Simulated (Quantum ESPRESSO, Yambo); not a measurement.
# BP (honeycomb monolayer): G0W0 with Yambo, start to end, part 2 of 2

How does a plane-wave GW calculation on BP (honeycomb monolayer) run from the first input to the gap?

Quantum ESPRESSO 7.5 and Yambo 5.3.0; PBE and many-body steps on it, plane waves. Known limits of the many-body steps: not at the basis limit.

So far. Step 3 (Bands along the symmetry lines): The gap is 0.899 eV, as in the run before at this level. Step 4 (Empty states on the mesh, 6×6×1 mesh, 62 bands): On this mesh the gap is 0.899 eV.

## Step 5: Conversion and set-up

This step: Yambo 5.3.0; conversion and set-up on PBE, plane waves, norm-conserving pseudopotentials.

The states are converted to the many-body program's format and the q mesh is built.

Command:

```console
> (cd o/x.save; p2y > p2y.log; mv SAVE ../..); yambo > setup.log
```

What it wrote:

```text
 Yambo, version 5.3.0

 [02] CORE Variables Setup
 =========================

  [02.01] Unit cells
  ==================

  Cell kind             :  HCP
  Atoms in the cell     :  B  P
  number of B  atoms    :  1
  number of P  atoms    :  1

  List of atomic masses
  Mass of B     :  10.81000
  Mass of P     :  30.97400

  List of atomic coordinates    : [cc]
  B1       : -0.51621E-10   3.5055       13.228      order 1
  P1       :   3.03585   1.75275  13.22808  order 2

  Alat factors          :   6.07170   5.25824  26.45617 [a.u.]
  Direct lattice volume :  844.6515 [a.u.]
  Direct lattice vectors:  A[ 1 ]  A[ 2 ]  A[ 3 ]
   A[ 1 ]:   1.0000     -0.10782E-09   0.0000      [iru]
    6.0717     -0.56692E-09   0.0000      [cc]
   A[ 2 ]: -0.500000  1.000000  0.000000  [iru]
  -3.035848  5.258243  0.000000  [cc]
   A[ 3 ]:  0.000000  0.000000  1.000000  [iru]
    0.00000   0.00000  26.45617  [cc]

  Recip. lattice volume :  0.293672 [a.u.]
  Recip. lattice vectors:  B[ 1 ]  B[ 2 ]  B[ 3 ]
   B[ 1 ]:  1.000000  0.500000  0.000000  [iku]
   1.034832  0.597461 -0.000000  [cc]
   B[ 2 ]:  0.10782E-09   1.0000       0.0000      [iku]
   0.11157E-09   1.1949      -0.0000      [cc]
   B[ 3 ]:  0.000000  0.000000  1.000000  [iku]
  -0.000000 -0.000000  0.237494  [cc]

  [02.02] Symmetries
  ==================

  Inversion symmetry    : yes
  Spatial inversion     : no
  Inversion index       :  13
  K-space Time-reversal : yes
  Magnetic symmetries   : no
  Time-reversal derived K-space symmetries:  13  24
  Group table correct   : yes
  Symmetries units      :  [cc]

   [S  1]:   1.0000      0.10968E-26   0.0000     -0.48061E-16   1.0000       0.0000       0.0000       0.0000       1.0000
   [S  2]:  -1.0000      0.18674E-09   0.0000      0.14375E-09   1.0000       0.0000       0.0000       0.0000      -1.0000
   [S  3]: -0.500000  0.866025  0.000000 -0.866025 -0.500000  0.000000  0.000000  0.000000  1.000000
[...]
[S  9]: -0.500000 -0.866025  0.000000  0.866025 -0.500000  0.000000  0.000000  0.000000 -1.000000
   [S 10]: -0.500000  0.866025  0.000000 -0.866025 -0.500000  0.000000  0.000000  0.000000 -1.000000
     [... 12 further rows ...]
   [S*23]: -0.500000 -0.866025 -0.000000 -0.866025  0.500000 -0.000000 -0.000000 -0.000000 -1.000000
   [S*24]: -0.500000  0.866025 -0.000000  0.866025  0.500000 -0.000000 -0.000000 -0.000000 -1.000000

  [02.03] Reciprocal space
  ========================

  nG shells         :  3110
  nG charge         :   63979
  nG WFs            :  10039
  nC WFs            :   8046
  G-vecs. in first 80 shells:  [ Number ]
     1    3    5    7    9   11   17   29   41
    53   55   67   69   81   93   95  107  113
   125  137  139  151  163  175  177  189  195
[...]
787   799   801   825   837   849   861   873
  ...
  Shell energy in first 80 shells:  [ mHa ]
[...]
IBZ K-points                                      :   7
  BZ  K-points                                      :   36

  K/Q-points units:
  rlu = crystal or reduced units; cc = cartesian coordinates; iku = interal k-units

  K [1]          [rlu]:  0.000000  0.000000  0.000000
         WF components:   7899
  K [2]          [rlu]: -0.19445E-26  0.16667       0.0000
         WF components:   7968
  K [3]          [rlu]:  0.25734E-26  0.33333       0.0000
         WF components:   7982
  K [4]          [rlu]: -0.13557E-26 -0.50000       0.0000
         WF components:   8014
  K [5]          [rlu]:  0.166667  0.166667  0.000000
         WF components:   8008
  K [6]          [rlu]:  0.166667  0.333333  0.000000
         WF components:   8011
  K [7]          [rlu]:  0.333333  0.333333  0.000000
         WF components:   8046

  [02.05] Energies & Occupations
  ==============================

  [X] === General ===
  [X] Electronic Temperature                        :  0.000000  0.000000 [eV K]
  [X] Bosonic    Temperature                        :  0.000000  0.000000 [eV K]
  [X] Finite Temperature mode                       : no
  [X] El. density                                   :  0.63916E+23 [cm-3]
  [X] Fermi Level                                   : -2.490706 [eV]

  [X] === Gaps and Widths ===
  [X] Conduction Band Min                           :  0.898601 [eV]
  [X] Valence Band Max                              :  0.000000 [eV]
  [X] Filled Bands                                  :   4
  [X] Empty Bands                                   :    5   62
  [X] Direct Gap                                    :  0.898601 [eV]
  [X] Direct Gap localized at k                     :   7
  [X] Indirect Gap                                  :  0.898601 [eV]
  [X] Indirect Gap between kpts                     :   7   7
  [X] Last valence band width                       :  2.796994 [eV]
  [X] 1st conduction band width                     :  3.651575 [eV]

  E @ K [1]:  [eV]
  -13.68544  -4.13785  -1.66563  -1.66563   3.75802   4.65613   4.65613   5.07505
  occ @ K [1]
[...]
E @ K [2]:  [eV]
[...]
occ @ K [2]
[...]
E @ K [3]:  [eV]
[...]
occ @ K [3]
[...]
E @ K [4]:  [eV]
[...]
occ @ K [4]
[...]
E @ K [5]:  [eV]
[...]
occ @ K [5]
[...]
E @ K [6]:  [eV]
[...]
occ @ K [6]
[...]
E @ K [7]:  [eV]
  -10.26451  -7.90812  -6.26471   0.00000   0.89860   6.39672   7.27228   8.46021
  occ @ K [7]
   2.000000  2.000000  2.000000  2.000000  0.000000  0.000000  0.000000  0.000000

 [03] Transferred momenta grid and indexing
 ==========================================

 IBZ Q-points                                      :   7
 BZ  Q-points                                      :   36

 K/Q-points units:
 rlu = crystal or reduced units; cc = cartesian coordinates; iku = interal k-units

 Q [1]          [rlu]:  0.000000  0.000000  0.000000
 Q [2]          [rlu]: -0.92494E-17  0.16667       0.0000
 Q [3]          [rlu]: -0.18499E-16  0.33333       0.0000
 Q [4]          [rlu]:  0.27748E-16 -0.50000       0.0000
 Q [5]          [rlu]:  0.166667  0.166667  0.000000
 Q [6]          [rlu]:  0.166667  0.333333  0.000000
 Q [7]          [rlu]:  0.333333  0.333333  0.000000

  [03.01] X indexes
  =================

   [03.01.01] Sigma indexes
   ========================

 [06] Game Over & Game summary
```

## Step 6: Screening and self-energy, 6×6×1 mesh, 62 bands, screening to 108.8 eV

Now the one-shot GW correction: screening in the RPA, then the self-energy of the levels asked for.

This step: G0W0 on PBE, plane waves, norm-conserving pseudopotentials.

gw1.in reads:

```
HF_and_locXC
gw0
dyson
ppa
em1d
rim_cut
rim_w
RandQpts= 3000000
RandGvec= 100 RL
CUTGeo= "slab z"
RandGvecW= 9 RL
EXXRLvcs= 68 Ry
VXCRLvcs= 272 Ry
Chimod= "HARTREE"
% BndsRnXp
 1 | 62 |
%
NGsBlkXp= 8 Ry
% LongDrXp
 1 | 1 | 0 |
%
% GbndRnge
 1 | 62 |
%
DysSolver= "n"
ExtendOut
PPAPntXp= 27.21138 eV
% QPkrange
 7 | 7 | 3 | 6 |
 1 | 1 | 3 | 6 |
%
```

Command:

```console
> OMP_NUM_THREADS=2 mpirun -n 4 yambo -F gw1.in -J gw1 -C gw1 > gw1.log
```

What it wrote:

```text
 Yambo, version 5.3.0

 [02] CORE Variables Setup
 =========================

  [... cell, symmetries and grids as in the set-up ...]

  [02.05] Energies & Occupations
  ==============================

  [X] === General ===
  [X] Electronic Temperature                        :  0.000000  0.000000 [eV K]
  [X] Bosonic    Temperature                        :  0.000000  0.000000 [eV K]
  [X] Finite Temperature mode                       : no
  [X] El. density                                   :  0.63916E+23 [cm-3]
  [X] Fermi Level                                   : -2.490706 [eV]

  [X] === Gaps and Widths ===
  [X] Conduction Band Min                           :  0.898601 [eV]
  [X] Valence Band Max                              :  0.000000 [eV]
  [X] Filled Bands                                  :   4
  [X] Empty Bands                                   :    5   62
  [X] Direct Gap                                    :  0.898601 [eV]
  [X] Direct Gap localized at k                     :   7
  [X] Indirect Gap                                  :  0.898601 [eV]
  [X] Indirect Gap between kpts                     :   7   7
  [X] Last valence band width                       :  2.796994 [eV]
  [X] 1st conduction band width                     :  3.651575 [eV]

 [03] Transferred momenta grid and indexing
 ==========================================

 IBZ Q-points                                      :   7
 BZ  Q-points                                      :   36

 K/Q-points units:
 rlu = crystal or reduced units; cc = cartesian coordinates; iku = interal k-units

 Q [1]          [rlu]:  0.000000  0.000000  0.000000
 Q [2]          [rlu]: -0.92494E-17  0.16667       0.0000
 Q [3]          [rlu]: -0.18499E-16  0.33333       0.0000
 Q [4]          [rlu]:  0.27748E-16 -0.50000       0.0000
 Q [5]          [rlu]:  0.166667  0.166667  0.000000
 Q [6]          [rlu]:  0.166667  0.333333  0.000000
 Q [7]          [rlu]:  0.333333  0.333333  0.000000

 [04] Coloumb potential Random Integration (RIM)
 ===============================================

 Performing RIM of v_slab

  [04.01] RIM initialization
  ==========================

  * Diagonal components only detected *

  8 x (sBL volume)        :  0.065260 [a.u.]
  sBZ random points       :  3000000
  Points outside the sBZ  :  24000829
  RL volume               :  0.293672 [a.u.]
  Integrated volume       :  0.293662 [a.u.]

  [04.02] RIM integrals
  =====================

  Gamma point sphere radius             :  0.046762 [a.u.]
  Points outside the sphere             :  2398884
  [Int_sBZ(q=0) 1/q^2]*(Vol_sBZ)^(-1/3) =:  7.556484
                                 should be <:  7.795600

  Summary of Coulomb integrals for non-metallic bands |Q|[au] RIM/Bare

  Q [1] 0.100000E-4 0.969327 * Q [2] 0.199154 1.031114
  Q [5] 0.344944 1.033337 * Q [3] 0.398307 1.028760
  Q [6] 0.526911 1.019000 * Q [4] 0.597461 1.015244
  Q [7] 0.689888 1.011526
  Non-periodic chartesian directions : none
  Optical renormalization            :  26.45617 [au]
  Polarizability dimension           : length

 [05] Coloumb potential CutOffslab
 =================================

 Cut directionsZ
 Slab Cutoff:Z
 Symmetry test passed : yes

 [06] Dipoles
 ============

  [06.01] Setup: observables and procedures
  =========================================

 [07] Dynamic Dielectric Matrix (PPA)
 ====================================

 [WR./gw1//ndb.pp]---------------------------------------------------------------
  Brillouin Zone Q/K grids (IBZ/BZ)                :    7   36    7   36
  RL vectors                                       :  10053 [WF]
  Coulomb cutoff potential                         : slab z
  Electronic Temperature                           :  0.000000 [K]
  Bosonic    Temperature                           :  0.000000 [K]
  PPA    diel. fun.  energies                      : Perdew, Burke & Ernzerhof(X)+Perdew, Burke & Ernzerhof(C)
  wavefunctions                                    : Perdew, Burke & Ernzerhof(X)+Perdew, Burke & Ernzerhof(C)
  Global Gauge                                     : length
  X matrix size                                    :   331
  X band range                                     :    1   62
  X e/h energy range                               : -1.000000 -1.000000 [eV]
  X Time ordering                                  : R
  X Hxc Kernel                                     : HARTREE
  X Drude frequency                                :  0.000000  0.000000
  X poles                                          :  100.0000 [o/o]
  RL vectors in the sum                            :  10053
  [r,Vnl] included                                 : yes
  Field direction                                  :  0.707107E-5  0.707107E-5   0.00000
  BZ energy Double Grid                            : no
  BZ energy DbGd points                            : 0
  BZ Q point size factor                           : -1.000000
  X Optical Averaged directions                    : none

 [08] Local Exchange-Correlation + Non-Local Fock
 ================================================

 [VXC] Plane waves :   63979
 [EXS] Plane waves :   7923

 QP @ state[ 1 ] K range:  1  1
 QP @ state[ 1 ] b range:   3   6
 QP @ state[ 2 ] K range:   7   7
 QP @ state[ 2 ] b range:   3   6

 [xc] Functional : Perdew, Burke & Ernzerhof(X)+Perdew, Burke & Ernzerhof(C)
 [xc] LIBXC used to calculate xc functional
  PP Number of Atomic Species                      :  2
  NLCC RL compoments                               :   63979
  PP Number of Atomic Species                      :  2
  NLCC RL compoments                               :   63979

 [xc] E_xc :  -2.751183 [Ha]
      E_xc :  -5.502367 [Ry]

  Local XC kind (lXC) : Perdew, Burke & Ernzerhof(X)+Perdew, Burke & Ernzerhof(C)
  Non-Local XC kind (nlXC) : Hartree-Fock

  Corrections @ K [1] :  [eV]
 <3|nlXC|3> = -16.22651 -0.19655E-17 <3|lXC|3> = -13.53999  0.37763E-15
 <4|nlXC|4> = -16.22652  0.26865E-17 <4|lXC|4> = -13.53999  0.23602E-16
 <5|nlXC|5> = -1.492931  0.16430E-17 <5|lXC|5> = -4.001673 -0.59005E-17
 <6|nlXC|6> = -6.548992  0.22112E-17 <6|lXC|6> = -11.86835 -0.18882E-15

  Corrections @ K [7] :  [eV]
 <3|nlXC|3> = -16.41030 -0.11196E-16 <3|lXC|3> = -12.01297 -0.47204E-16
 <4|nlXC|4> = -11.96538  0.96135E-17 <4|lXC|4> = -10.94820 -0.94408E-16
 <5|nlXC|5> = -7.181219  0.16970E-18 <5|lXC|5> = -10.56984 -0.11427E-30
 <6|nlXC|6> = -3.315341 -0.20210E-17 <6|lXC|6> = -7.644815 -0.47204E-16

  [08.01] Hartree-Fock occupations report
  =======================================

  [Hartree-Fock] === General ===
  [Hartree-Fock] Electronic Temperature             :  0.000000  0.000000 [eV K]
  [Hartree-Fock] Bosonic    Temperature             :  0.000000  0.000000 [eV K]
  [Hartree-Fock] Finite Temperature mode            : no
  [Hartree-Fock] El. density                        :  0.63916E+23 [cm-3]
  [Hartree-Fock] Fermi Level                        : -2.490706 [eV]

  [Hartree-Fock] === Gaps and Widths ===
  [Hartree-Fock] Conduction Band Min                :  1.475756 [eV]
  [Hartree-Fock] Valence Band Max                   : -1.017180 [eV]
  [Hartree-Fock] Filled Bands                       :   4
  [Hartree-Fock] Empty Bands                        :    5   62
  [Hartree-Fock] Direct Gap                         :  2.526519 [eV]
  [Hartree-Fock] Direct Gap localized at k          :   4
  [Hartree-Fock] Indirect Gap                       :  2.492936 [eV]
  [Hartree-Fock] Indirect Gap between kpts          :   7   4
  [Hartree-Fock] Last valence band width            :  3.334984 [eV]
  [Hartree-Fock] 1st conduction band width          :  4.791012 [eV]

 [09] Dyson equation: Newton solver
 ==================================

  [09.01] RIM-W interpolation
  ===========================

  [WARNING] RIM-W works only for 2D semiconductors with slab cutoff
  Found compatible q grid: 2D
  q_min[ 1 ]:  0.16667      0.89129E-11   0.0000     [rlu]
   0.166667  0.083333  0.000000 [iku]
  q_min[ 2 ]:  0.92494E-17  0.16667       0.0000     [rlu]
   0.17969E-10  0.16667       0.0000     [iku]
  G-vectors :   9
  G-vectors loaded:   63
  Number of interpolated frequencies:  2

  Evaluating coefficients q = 0
  Evaluating coefficients q = 0

  [09.02] RIM-W integrals
  =======================

  8 x (sBL volume)        :  0.065260 [a.u.]
  sBZ random points       :  3000000
  Points outside the sBZ  :  24000829
  RL volume               :  0.293672 [a.u.]
  Integrated volume       :  0.293662 [a.u.]

  [09.03] RIM integrals
  =====================

  Comparison between head Wc = W - v averages: < Wc > [au] RIM-W/RIM

   < -Wc [Q = 1] > 0.475604E-1 0.101104E-3 * < -Wc [Q = 2] > 0.004701 0.004476
   < -Wc [Q = 3] > 0.749662E-3 0.729363E-3 * < -Wc [Q = 4] > 0.237831E-3 0.234607E-3
   < -Wc [Q = 5] > 0.001117 0.001078 * < -Wc [Q = 6] > 0.340864E-3 0.335256E-3
   < -Wc [Q = 7] > 0.156896E-3 0.155342E-3

  Comparison between head Wc = W - v averages: < Wc > [au] RIM-W/RIM

   < -Wc [G = 1,G`=0] > 0.475604E-1 0.101104E-3 * < -Wc [G = 2,G`=0] >-0.002528 0.000000
   < -Wc [G = 3,G`=0] >-0.002528 0.000000 * < -Wc [G = 4,G`=0] > 0.216883E-3  0.00000
   < -Wc [G = 5,G`=0] > 0.216883E-3  0.00000 * < -Wc [G = 6,G`=0] >-0.752050E-4  0.00000
   < -Wc [G = 7,G`=0] >-0.752050E-4  0.00000 * < -Wc [G = 8,G`=0] >-0.472319E-5  0.00000
   < -Wc [G = 9,G`=0] >-0.472319E-5  0.00000

 [10] G0W0 (W PPA)
 =================

 [  GW  ] Bands range     :    1   62
 [GW/PPA] G damping       :  0.100000 [eV]

 QP @ state[ 1 ] K range:  1  1
 QP @ state[ 1 ] b range:   3   6
 QP @ state[ 2 ] K range:   7   7
 QP @ state[ 2 ] b range:   3   6

  Sc/G bands                                       :    1   62
  Sc/G damping                                     :  0.100000 ev
  Sc bands terminator                              : no
  Sx RL components                                 :   7923

  QP @ state[ 1 ] K range                          :  1  1
  QP @ state[ 1 ] b range                          :   3   6
  QP @ state[ 2 ] K range                          :   7   7
  QP @ state[ 2 ] b range                          :   3   6
  GF energies kind                                 : Perdew, Burke & Ernzerhof(X)+Perdew, Burke & Ernzerhof(C)
  GF WF`s kind                                     : Perdew, Burke & Ernzerhof(X)+Perdew, Burke & Ernzerhof(C)
  Xs energies kind                                 : Perdew, Burke & Ernzerhof(X)+Perdew, Burke & Ernzerhof(C)
  Xs WF`s kind                                     : Perdew, Burke & Ernzerhof(X)+Perdew, Burke & Ernzerhof(C)

 [14] Game Over & Game summary
```

Numbers from this step:

```
G0W0 gap on the points computed              : 1.844 eV
starting gap on the mesh                     : 0.8986 eV
k of the valence top                         : 0.3333, 0.3333, 0
k of the conduction bottom                   : 0.3333, 0.3333, 0
least direct G0W0 gap on the computed points : 1.844 eV
Z at the valence top                         : 0.6737
Z at the conduction bottom                   : 0.6695
```

The gap on the mesh goes from 0.90 eV to 1.84 eV, a correction of +0.95 eV.

Limits: finite bands, cutoff and mesh. v1 is the top filled band, c1 the lowest empty one. The levels before and after the correction (eV, zero at the valence-band top of each column):

```
           conduction bottom  valence top
Kohn-Sham               0.90         0.00
     G0W0               1.84         0.00
```

```
                        level  energy (eV)
Kohn-Sham  (0.333 0.333 0) v2       -6.265
Kohn-Sham  (0.333 0.333 0) v1        0.000
Kohn-Sham  (0.333 0.333 0) c1        0.899
Kohn-Sham  (0.333 0.333 0) c2        6.397
     G0W0  (0.333 0.333 0) v2       -6.394
     G0W0  (0.333 0.333 0) v1        0.000
     G0W0  (0.333 0.333 0) c1        1.844
     G0W0  (0.333 0.333 0) c2        7.197
```

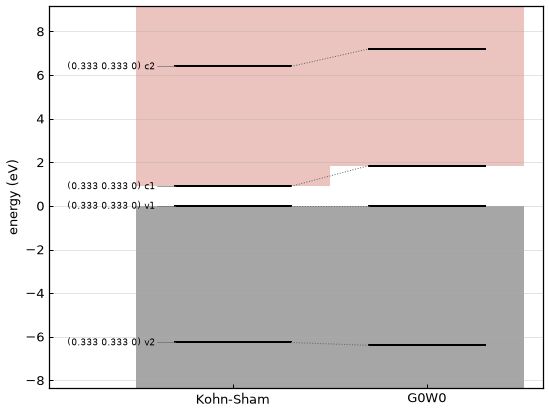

Levels before and after the correction. Shaded: valence and conduction bands.

## Step 7: Where the time went

Times are wall times on the hardware named with each run, good to a factor of about two.

```
                          step   time  memory (GiB)
                  ground state  5.3 s          0.63
bands along the symmetry lines  3.4 s          0.55
      empty states on the mesh  4.2 s          0.56
```

## Step 8: Results

* PBE gap: 0.90 eV, direct
* G0W0 gap on the mesh: 1.84 eV
* GW settings: 6×6×1 mesh, 62 bands, screening to 108.8 eV, Godby-Needs plasmon pole
* known limits: not at the basis limit

What this shows: G0W0 moves the gap on the mesh from 0.90 eV to 1.84 eV (+0.95 eV), with Z of 0.67 and 0.67 at the edges. Only 2 of the mesh's irreducible points were corrected, so a valley elsewhere could overtake. The dearest step here is «screening and self-energy». Bands and cutoff are finite, so the gap is not at the basis limit. The miss can reach some tenths of an eV and take either sign; the mesh is an error of its own. In the G0W0 run levels were corrected at 2 k points alone, so a gap called «on the mesh» is the least over those, and an edge elsewhere would be missed.

[Paths, hosts, dates, memory and timing lines, banners, echoed tables and standing remarks are left out of the program output.]

[Logs are printed without paths, hosts, clocks, repeated set-up lines and the standing remarks that a program may print on its own settings, such as how far it seeks lower states.]

[Runs of the session that timed out or met a known fault of the program may be left out.]

[Hosts, paths, dates, database ids (printed as entryN), source tags and the programs' standing remarks are cut or masked in the printed files.]
